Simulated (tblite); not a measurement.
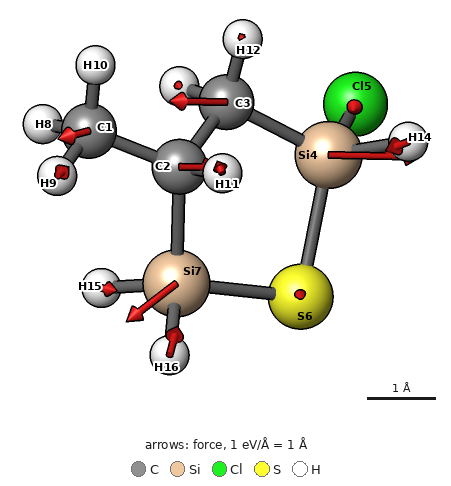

Starting geometry of C₃H₉ClSSi₂ with the computed forces as red arrows. Style: ball-and-stick. Shown at a tilt.

All numbers below come from tblite, GFN2-xTB geometry optimisation, gas phase. 

Is this structure relaxed? If not, where do the atoms go?

Answer. It isn't relaxed: the largest force vector, on a Si atom, is 1.46 eV/Å. The final displacements follow the starting forces only in part (cosine between the two patterns 0.53). The S atom moves most after the best rigid fit: 0.065 Å. Largest moves by element: S 0.065 Å, H 0.061 Å, Si 0.055 Å, Cl 0.030 Å, C 0.018 Å. Some distances before and after: C–Si 1.856 → 1.904 Å, H–Si 1.496 → 1.455 Å, Cl–Si 2.035 → 2.011 Å, C–C 1.551 → 1.533 Å. Among the angles between lasting bonds that change: C–Si–S 105.8° → 102.5°, Si–S–Si 92.3° → 95.6°, C–Si–S 106.4° → 103.2°. Over 20 geometry steps the energy falls by 9.07 kJ/mol. The run took 0.34 s on 1 thread of Arm Neoverse N1, with other jobs on the host.
